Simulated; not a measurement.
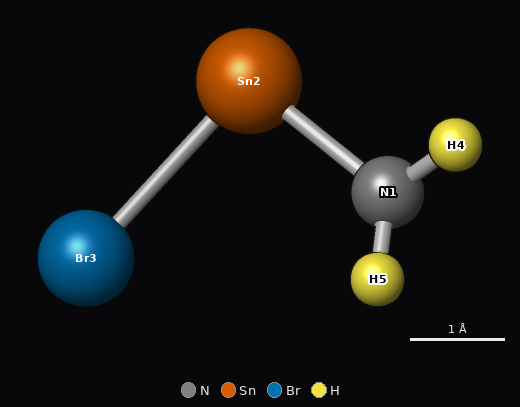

Figure 1. The input geometry (ball-and-stick view, seen at a tilt; atoms are numbered from 1 in the order of the input). Sticks mark near contacts.

# Molecular dynamics, with input and output: SnNH2Br (part 1 of 5)

System: SnNH2Br, SMILES [NH2][Sn][Br].
Method: RKS PBE/def2-SVP.

It belongs to a series of runs on one base structure; here: dynamics from the last frame of an earlier run. Figures and captions count atoms from 1; the log counts them from 0 in places.

What the program printed
```
Engine: dft, aarch64-unknown-linux-gnu
Functional definition: PBE
  parameter kappa = 0.804
  parameter beta = 0.06672455060314922
  exchange = pbe_x(kappa = kappa, mu = beta*pi^2/3)
  correlation = pbe_c(beta = beta)
these checks for a lower state are left out or cut short: stability, starts, cluster_reference, orbital_swaps, neighbouring_geometries, increment
924 factors; their error is unknown
mean field evaluation 1: about -77370.8288 eV, gradient 6.5e1 eV
mean field evaluation 2: about -77298.0400 eV, gradient 1.4e2 eV
mean field evaluation 4: about -77379.3871 eV, gradient 1.6e1 eV
mean field evaluation 8: about -77380.2880 eV, gradient 5.9e-2 eV
mean field evaluation 16: about -77380.2181 eV, gradient 7.2e-4 eV
mean field -77380.21812720 eV, -2843.6705659791 hartree, gradient 6.5e-7 eV, S^2 0.000000; 0 other end points of the search recorded, 0 dependent functions left out
the calculation of the forces begins
reference -77380.21815985 eV, -2843.6705671787 hartree; 33, 33 occupied and 49, 49 virtual orbitals, 924 factors
md step     0: t =     0.00 fs  T =   100.0 K  F+E_penalty+E_count = -77380.21812720 eV  E_kin = 0.038778 eV  conserved = -77380.17934920 eV  (19 SCF iters)
these checks for a lower state are left out or cut short: stability, starts, cluster_reference, orbital_swaps, neighbouring_geometries, increment
924 factors; their error is unknown
mean field -77380.21520773 eV, -2843.6704586903 hartree, gradient 1.1e-6 eV, S^2 0.000000; 0 other end points of the search recorded, 0 dependent functions left out
the calculation of the forces begins
reference -77380.21524037 eV, -2843.6704598899 hartree; 33, 33 occupied and 49, 49 virtual orbitals, 924 factors
md step     1: t =     0.50 fs  T =    92.5 K  F+E_penalty+E_count = -77380.21520773 eV  E_kin = 0.035870 eV  conserved = -77380.17933730 eV  (14 SCF iters)
[... from here on the SCF iterations and repeated set-up lines of each step are left out, up to the last step ...]
md step     2: t =     1.00 fs  T =    88.4 K  F+E_penalty+E_count = -77380.21362635 eV  E_kin = 0.034291 eV  conserved = -77380.17933515 eV  (14 SCF iters)
md step     3: t =     1.50 fs  T =    87.9 K  F+E_penalty+E_count = -77380.21341748 eV  E_kin = 0.034075 eV  conserved = -77380.17934269 eV  (13 SCF iters)
md step     4: t =     2.00 fs  T =    90.5 K  F+E_penalty+E_count = -77380.21446198 eV  E_kin = 0.035103 eV  conserved = -77380.17935879 eV  (13 SCF iters)
md step     5: t =     2.50 fs  T =    95.7 K  F+E_penalty+E_count = -77380.21650515 eV  E_kin = 0.037124 eV  conserved = -77380.17938141 eV  (22 SCF iters)
md step     6: t =     3.00 fs  T =   102.6 K  F+E_penalty+E_count = -77380.21918984 eV  E_kin = 0.039782 eV  conserved = -77380.17940773 eV  (22 SCF iters)
md step     7: t =     3.50 fs  T =   110.0 K  F+E_penalty+E_count = -77380.22210183 eV  E_kin = 0.042667 eV  conserved = -77380.17943441 eV  (22 SCF iters)
md step     8: t =     4.00 fs  T =   117.0 K  F+E_penalty+E_count = -77380.22482368 eV  E_kin = 0.045366 eV  conserved = -77380.17945785 eV  (22 SCF iters)
md step     9: t =     4.50 fs  T =   122.5 K  F+E_penalty+E_count = -77380.22699200 eV  E_kin = 0.047517 eV  conserved = -77380.17947460 eV  (22 SCF iters)
md step    10: t =     5.00 fs  T =   126.0 K  F+E_penalty+E_count = -77380.22835180 eV  E_kin = 0.048870 eV  conserved = -77380.17948184 eV  (22 SCF iters)
md step    11: t =     5.50 fs  T =   127.2 K  F+E_penalty+E_count = -77380.22880059 eV  E_kin = 0.049323 eV  conserved = -77380.17947786 eV  (22 SCF iters)
md step    12: t =     6.00 fs  T =   126.2 K  F+E_penalty+E_count = -77380.22841413 eV  E_kin = 0.048952 eV  conserved = -77380.17946255 eV  (21 SCF iters)
md step    13: t =     6.50 fs  T =   123.8 K  F+E_penalty+E_count = -77380.22744634 eV  E_kin = 0.048009 eV  conserved = -77380.17943775 eV  (21 SCF iters)
md step    14: t =     7.00 fs  T =   120.9 K  F+E_penalty+E_count = -77380.22629851 eV  E_kin = 0.046891 eV  conserved = -77380.17940732 eV  (21 SCF iters)
md step    15: t =     7.50 fs  T =   118.8 K  F+E_penalty+E_count = -77380.22545738 eV  E_kin = 0.046081 eV  conserved = -77380.17937671 eV  (21 SCF iters)
md step    16: t =     8.00 fs  T =   118.8 K  F+E_penalty+E_count = -77380.22540895 eV  E_kin = 0.046057 eV  conserved = -77380.17935208 eV  (21 SCF iters)
md step    17: t =     8.50 fs  T =   121.7 K  F+E_penalty+E_count = -77380.22654217 eV  E_kin = 0.047203 eV  conserved = -77380.17933900 eV  (21 SCF iters)
md step    18: t =     9.00 fs  T =   128.2 K  F+E_penalty+E_count = -77380.22906270 eV  E_kin = 0.049722 eV  conserved = -77380.17934103 eV  (21 SCF iters)
md step    19: t =     9.50 fs  T =   138.2 K  F+E_penalty+E_count = -77380.23293779 eV  E_kin = 0.053579 eV  conserved = -77380.17935876 eV  (21 SCF iters)
md step    20: t =    10.00 fs  T =   150.9 K  F+E_penalty+E_count = -77380.23788797 eV  E_kin = 0.058499 eV  conserved = -77380.17938943 eV  (21 SCF iters)
md step    21: t =    10.50 fs  T =   165.0 K  F+E_penalty+E_count = -77380.24343000 eV  E_kin = 0.064002 eV  conserved = -77380.17942756 eV  (21 SCF iters)
md step    22: t =    11.00 fs  T =   179.2 K  F+E_penalty+E_count = -77380.24896222 eV  E_kin = 0.069496 eV  conserved = -77380.17946624 eV  (21 SCF iters)
md step    23: t =    11.50 fs  T =   191.8 K  F+E_penalty+E_count = -77380.25387226 eV  E_kin = 0.074374 eV  conserved = -77380.17949871 eV  (21 SCF iters)
md step    24: t =    12.00 fs  T =   201.5 K  F+E_penalty+E_count = -77380.25764296 eV  E_kin = 0.078123 eV  conserved = -77380.17951985 eV  (21 SCF iters)
md step    25: t =    12.50 fs  T =   207.4 K  F+E_penalty+E_count = -77380.25993409 eV  E_kin = 0.080407 eV  conserved = -77380.17952679 eV  (21 SCF iters)
md step    26: t =    13.00 fs  T =   209.2 K  F+E_penalty+E_count = -77380.26062750 eV  E_kin = 0.081108 eV  conserved = -77380.17951946 eV  (21 SCF iters)
md step    27: t =    13.50 fs  T =   207.2 K  F+E_penalty+E_count = -77380.25983093 eV  E_kin = 0.080331 eV  conserved = -77380.17949979 eV  (21 SCF iters)
md step    28: t =    14.00 fs  T =   202.1 K  F+E_penalty+E_count = -77380.25784746 eV  E_kin = 0.078376 eV  conserved = -77380.17947161 eV  (21 SCF iters)
md step    29: t =    14.50 fs  T =   195.2 K  F+E_penalty+E_count = -77380.25511912 eV  E_kin = 0.075680 eV  conserved = -77380.17943913 eV  (21 SCF iters)
md step    30: t =    15.00 fs  T =   187.6 K  F+E_penalty+E_count = -77380.25215931 eV  E_kin = 0.072753 eV  conserved = -77380.17940669 eV  (21 SCF iters)
md step    31: t =    15.50 fs  T =   180.8 K  F+E_penalty+E_count = -77380.24948351 eV  E_kin = 0.070105 eV  conserved = -77380.17937812 eV  (21 SCF iters)
md step    32: t =    16.00 fs  T =   175.8 K  F+E_penalty+E_count = -77380.24754728 eV  E_kin = 0.068191 eV  conserved = -77380.17935646 eV  (21 SCF iters)
md step    33: t =    16.50 fs  T =   173.7 K  F+E_penalty+E_count = -77380.24669695 eV  E_kin = 0.067353 eV  conserved = -77380.17934373 eV  (21 SCF iters)
md step    34: t =    17.00 fs  T =   174.8 K  F+E_penalty+E_count = -77380.24713587 eV  E_kin = 0.067795 eV  conserved = -77380.17934097 eV  (21 SCF iters)
md step    35: t =    17.50 fs  T =   179.4 K  F+E_penalty+E_count = -77380.24890720 eV  E_kin = 0.069559 eV  conserved = -77380.17934819 eV  (21 SCF iters)
md step    36: t =    18.00 fs  T =   187.0 K  F+E_penalty+E_count = -77380.25189330 eV  E_kin = 0.072529 eV  conserved = -77380.17936444 eV  (21 SCF iters)
md step    37: t =    18.50 fs  T =   197.1 K  F+E_penalty+E_count = -77380.25583113 eV  E_kin = 0.076443 eV  conserved = -77380.17938779 eV  (21 SCF iters)
md step    38: t =    19.00 fs  T =   208.7 K  F+E_penalty+E_count = -77380.26034286 eV  E_kin = 0.080927 eV  conserved = -77380.17941562 eV  (21 SCF iters)
md step    39: t =    19.50 fs  T =   220.6 K  F+E_penalty+E_count = -77380.26497983 eV  E_kin = 0.085535 eV  conserved = -77380.17944446 eV  (21 SCF iters)
md step    40: t =    20.00 fs  T =   231.6 K  F+E_penalty+E_count = -77380.26927824 eV  E_kin = 0.089808 eV  conserved = -77380.17947037 eV  (21 SCF iters)
md step    41: t =    20.50 fs  T =   240.7 K  F+E_penalty+E_count = -77380.27282205 eV  E_kin = 0.093333 eV  conserved = -77380.17948939 eV  (21 SCF iters)
md step    42: t =    21.00 fs  T =   247.1 K  F+E_penalty+E_count = -77380.27530671 eV  E_kin = 0.095809 eV  conserved = -77380.17949777 eV  (21 SCF iters)
md step    43: t =    21.50 fs  T =   250.4 K  F+E_penalty+E_count = -77380.27659566 eV  E_kin = 0.097103 eV  conserved = -77380.17949314 eV  (21 SCF iters)
md step    44: t =    22.00 fs  T =   250.9 K  F+E_penalty+E_count = -77380.27675726 eV  E_kin = 0.097282 eV  conserved = -77380.17947497 eV  (21 SCF iters)
md step    45: t =    22.50 fs  T =   249.2 K  F+E_penalty+E_count = -77380.27607157 eV  E_kin = 0.096626 eV  conserved = -77380.17944523 eV  (21 SCF iters)
md step    46: t =    23.00 fs  T =   246.5 K  F+E_penalty+E_count = -77380.27499808 eV  E_kin = 0.095590 eV  conserved = -77380.17940856 eV  (21 SCF iters)
md step    47: t =    23.50 fs  T =   244.3 K  F+E_penalty+E_count = -77380.27410264 eV  E_kin = 0.094731 eV  conserved = -77380.17937178 eV  (21 SCF iters)
md step    48: t =    24.00 fs  T =   244.0 K  F+E_penalty+E_count = -77380.27395209 eV  E_kin = 0.094610 eV  conserved = -77380.17934245 eV  (21 SCF iters)
md step    49: t =    24.50 fs  T =   246.7 K  F+E_penalty+E_count = -77380.27499650 eV  E_kin = 0.095669 eV  conserved = -77380.17932741 eV  (21 SCF iters)
md step    50: t =    25.00 fs  T =   253.1 K  F+E_penalty+E_count = -77380.27746558 eV  E_kin = 0.098135 eV  conserved = -77380.17933077 eV  (21 SCF iters)
md step    51: t =    25.50 fs  T =   262.9 K  F+E_penalty+E_count = -77380.28130653 eV  E_kin = 0.101954 eV  conserved = -77380.17935275 eV  (21 SCF iters)
md step    52: t =    26.00 fs  T =   275.4 K  F+E_penalty+E_count = -77380.28618151 eV  E_kin = 0.106792 eV  conserved = -77380.17938953 eV  (21 SCF iters)
md step    53: t =    26.50 fs  T =   289.1 K  F+E_penalty+E_count = -77380.29152642 eV  E_kin = 0.112092 eV  conserved = -77380.17943426 eV  (21 SCF iters)
md step    54: t =    27.00 fs  T =   302.2 K  F+E_penalty+E_count = -77380.29665663 eV  E_kin = 0.117178 eV  conserved = -77380.17947875 eV  (21 SCF iters)
md step    55: t =    27.50 fs  T =   313.0 K  F+E_penalty+E_count = -77380.30089310 eV  E_kin = 0.121378 eV  conserved = -77380.17951541 eV  (21 SCF iters)
md step    56: t =    28.00 fs  T =   320.1 K  F+E_penalty+E_count = -77380.30368005 eV  E_kin = 0.124141 eV  conserved = -77380.17953877 eV  (21 SCF iters)
md step    57: t =    28.50 fs  T =   322.7 K  F+E_penalty+E_count = -77380.30467053 eV  E_kin = 0.125124 eV  conserved = -77380.17954611 eV  (21 SCF iters)
md step    58: t =    29.00 fs  T =   320.4 K  F+E_penalty+E_count = -77380.30376856 eV  E_kin = 0.124231 eV  conserved = -77380.17953769 eV  (21 SCF iters)
md step    59: t =    29.50 fs  T =   313.6 K  F+E_penalty+E_count = -77380.30112632 eV  E_kin = 0.121610 eV  conserved = -77380.17951606 eV  (21 SCF iters)
md step    60: t =    30.00 fs  T =   303.3 K  F+E_penalty+E_count = -77380.29710486 eV  E_kin = 0.117620 eV  conserved = -77380.17948526 eV  (21 SCF iters)
md step    61: t =    30.50 fs  T =   290.8 K  F+E_penalty+E_count = -77380.29221071 eV  E_kin = 0.112761 eV  conserved = -77380.17944999 eV  (21 SCF iters)
md step    62: t =    31.00 fs  T =   277.5 K  F+E_penalty+E_count = -77380.28702095 eV  E_kin = 0.107606 eV  conserved = -77380.17941488 eV  (21 SCF iters)
md step    63: t =    31.50 fs  T =   264.9 K  F+E_penalty+E_count = -77380.28210830 eV  E_kin = 0.102724 eV  conserved = -77380.17938423 eV  (21 SCF iters)
md step    64: t =    32.00 fs  T =   254.3 K  F+E_penalty+E_count = -77380.27797324 eV  E_kin = 0.098612 eV  conserved = -77380.17936135 eV  (21 SCF iters)
md step    65: t =    32.50 fs  T =   246.6 K  F+E_penalty+E_count = -77380.27498955 eV  E_kin = 0.095641 eV  conserved = -77380.17934858 eV  (21 SCF iters)
md step    66: t =    33.00 fs  T =   242.5 K  F+E_penalty+E_count = -77380.27336578 eV  E_kin = 0.094019 eV  conserved = -77380.17934723 eV  (21 SCF iters)
md step    67: t =    33.50 fs  T =   241.8 K  F+E_penalty+E_count = -77380.27312424 eV  E_kin = 0.093767 eV  conserved = -77380.17935746 eV  (21 SCF iters)
md step    68: t =    34.00 fs  T =   244.3 K  F+E_penalty+E_count = -77380.27409896 eV  E_kin = 0.094721 eV  conserved = -77380.17937824 eV  (21 SCF iters)
md step    69: t =    34.50 fs  T =   249.0 K  F+E_penalty+E_count = -77380.27595300 eV  E_kin = 0.096546 eV  conserved = -77380.17940737 eV  (21 SCF iters)
md step    70: t =    35.00 fs  T =   254.7 K  F+E_penalty+E_count = -77380.27821535 eV  E_kin = 0.098774 eV  conserved = -77380.17944144 eV  (21 SCF iters)
md step    71: t =    35.50 fs  T =   260.1 K  F+E_penalty+E_count = -77380.28033644 eV  E_kin = 0.100860 eV  conserved = -77380.17947607 eV  (21 SCF iters)
md step    72: t =    36.00 fs  T =   263.7 K  F+E_penalty+E_count = -77380.28175963 eV  E_kin = 0.102253 eV  conserved = -77380.17950616 eV  (21 SCF iters)
md step    73: t =    36.50 fs  T =   264.3 K  F+E_penalty+E_count = -77380.28200279 eV  E_kin = 0.102476 eV  conserved = -77380.17952651 eV  (21 SCF iters)
md step    74: t =    37.00 fs  T =   261.0 K  F+E_penalty+E_count = -77380.28074056 eV  E_kin = 0.101208 eV  conserved = -77380.17953265 eV  (21 SCF iters)
md step    75: t =    37.50 fs  T =   253.6 K  F+E_penalty+E_count = -77380.27787421 eV  E_kin = 0.098352 eV  conserved = -77380.17952182 eV  (21 SCF iters)
md step    76: t =    38.00 fs  T =   242.6 K  F+E_penalty+E_count = -77380.27357309 eV  E_kin = 0.094079 eV  conserved = -77380.17949399 eV  (21 SCF iters)
md step    77: t =    38.50 fs  T =   229.0 K  F+E_penalty+E_count = -77380.26827308 eV  E_kin = 0.088821 eV  conserved = -77380.17945250 eV  (21 SCF iters)
md step    78: t =    39.00 fs  T =   214.6 K  F+E_penalty+E_count = -77380.26262259 eV  E_kin = 0.083219 eV  conserved = -77380.17940398 eV  (21 SCF iters)
md step    79: t =    39.50 fs  T =   201.2 K  F+E_penalty+E_count = -77380.25737817 eV  E_kin = 0.078021 eV  conserved = -77380.17935731 eV  (21 SCF iters)
md step    80: t =    40.00 fs  T =   190.7 K  F+E_penalty+E_count = -77380.25326589 eV  E_kin = 0.073944 eV  conserved = -77380.17932179 eV  (21 SCF iters)
md step    81: t =    40.50 fs  T =   184.5 K  F+E_penalty+E_count = -77380.25083734 eV  E_kin = 0.071533 eV  conserved = -77380.17930481 eV  (21 SCF iters)
md step    82: t =    41.00 fs  T =   183.2 K  F+E_penalty+E_count = -77380.25035551 eV  E_kin = 0.071046 eV  conserved = -77380.17930990 eV  (21 SCF iters)
md step    83: t =    41.50 fs  T =   186.7 K  F+E_penalty+E_count = -77380.25174036 eV  E_kin = 0.072405 eV  conserved = -77380.17933575 eV  (21 SCF iters)
md step    84: t =    42.00 fs  T =   194.0 K  F+E_penalty+E_count = -77380.25458833 eV  E_kin = 0.075212 eV  conserved = -77380.17937666 eV  (21 SCF iters)
md step    85: t =    42.50 fs  T =   203.3 K  F+E_penalty+E_count = -77380.25825961 eV  E_kin = 0.078835 eV  conserved = -77380.17942418 eV  (21 SCF iters)
md step    86: t =    43.00 fs  T =   212.9 K  F+E_penalty+E_count = -77380.26200839 eV  E_kin = 0.082539 eV  conserved = -77380.17946931 eV  (21 SCF iters)
md step    87: t =    43.50 fs  T =   220.8 K  F+E_penalty+E_count = -77380.26512287 eV  E_kin = 0.085618 eV  conserved = -77380.17950449 eV  (21 SCF iters)
md step    88: t =    44.00 fs  T =   225.7 K  F+E_penalty+E_count = -77380.26704399 eV  E_kin = 0.087519 eV  conserved = -77380.17952494 eV  (21 SCF iters)
md step    89: t =    44.50 fs  T =   226.7 K  F+E_penalty+E_count = -77380.26744206 eV  E_kin = 0.087913 eV  conserved = -77380.17952909 eV  (21 SCF iters)
md step    90: t =    45.00 fs  T =   223.6 K  F+E_penalty+E_count = -77380.26624412 eV  E_kin = 0.086726 eV  conserved = -77380.17951805 eV  (21 SCF iters)
md step    91: t =    45.50 fs  T =   216.9 K  F+E_penalty+E_count = -77380.26361728 eV  E_kin = 0.084122 eV  conserved = -77380.17949522 eV  (21 SCF iters)
md step    92: t =    46.00 fs  T =   207.5 K  F+E_penalty+E_count = -77380.25991830 eV  E_kin = 0.080453 eV  conserved = -77380.17946498 eV  (21 SCF iters)
md step    93: t =    46.50 fs  T =   196.5 K  F+E_penalty+E_count = -77380.25562488 eV  E_kin = 0.076193 eV  conserved = -77380.17943203 eV  (21 SCF iters)
md step    94: t =    47.00 fs  T =   185.3 K  F+E_penalty+E_count = -77380.25126051 eV  E_kin = 0.071860 eV  conserved = -77380.17940082 eV  (21 SCF iters)
md step    95: t =    47.50 fs  T =   175.2 K  F+E_penalty+E_count = -77380.24732327 eV  E_kin = 0.067948 eV  conserved = -77380.17937508 eV  (21 SCF iters)
md step    96: t =    48.00 fs  T =   167.3 K  F+E_penalty+E_count = -77380.24422507 eV  E_kin = 0.064867 eV  conserved = -77380.17935762 eV  (21 SCF iters)
md step    97: t =    48.50 fs  T =   162.2 K  F+E_penalty+E_count = -77380.24224548 eV  E_kin = 0.062895 eV  conserved = -77380.17935028 eV  (21 SCF iters)
md step    98: t =    49.00 fs  T =   160.3 K  F+E_penalty+E_count = -77380.24150208 eV  E_kin = 0.062148 eV  conserved = -77380.17935375 eV  (21 SCF iters)
md step    99: t =    49.50 fs  T =   161.4 K  F+E_penalty+E_count = -77380.24193880 eV  E_kin = 0.062571 eV  conserved = -77380.17936763 eV  (21 SCF iters)
md step   100: t =    50.00 fs  T =   164.9 K  F+E_penalty+E_count = -77380.24333230 eV  E_kin = 0.063942 eV  conserved = -77380.17939045 eV  (21 SCF iters)
md step   101: t =    50.50 fs  T =   169.9 K  F+E_penalty+E_count = -77380.24531677 eV  E_kin = 0.065897 eV  conserved = -77380.17941960 eV  (21 SCF iters)
md step   102: t =    51.00 fs  T =   175.3 K  F+E_penalty+E_count = -77380.24742619 eV  E_kin = 0.067975 eV  conserved = -77380.17945147 eV  (21 SCF iters)
md step   103: t =    51.50 fs  T =   179.7 K  F+E_penalty+E_count = -77380.24915232 eV  E_kin = 0.069670 eV  conserved = -77380.17948186 eV  (21 SCF iters)
md step   104: t =    52.00 fs  T =   181.8 K  F+E_penalty+E_count = -77380.25001351 eV  E_kin = 0.070507 eV  conserved = -77380.17950611 eV  (21 SCF iters)
md step   105: t =    52.50 fs  T =   180.8 K  F+E_penalty+E_count = -77380.24962820 eV  E_kin = 0.070108 eV  conserved = -77380.17951992 eV  (21 SCF iters)
md step   106: t =    53.00 fs  T =   176.0 K  F+E_penalty+E_count = -77380.24778222 eV  E_kin = 0.068262 eV  conserved = -77380.17952011 eV  (21 SCF iters)
md step   107: t =    53.50 fs  T =   167.5 K  F+E_penalty+E_count = -77380.24447760 eV  E_kin = 0.064972 eV  conserved = -77380.17950548 eV  (21 SCF iters)
```

Time and hardware: the PBE/def2-SVP dynamics run behind this (5 atoms in its input) took 3.8 min of wall time on one thread of Arm Neoverse V1, with a peak memory of 0.11 GiB. Command: `dft run input.yaml --threads 1 --pin off --max-ram 2048MiB --backend cpu --events-out ev --progress --plain --runs-dir out`. The host was shared, and the program was a development build.
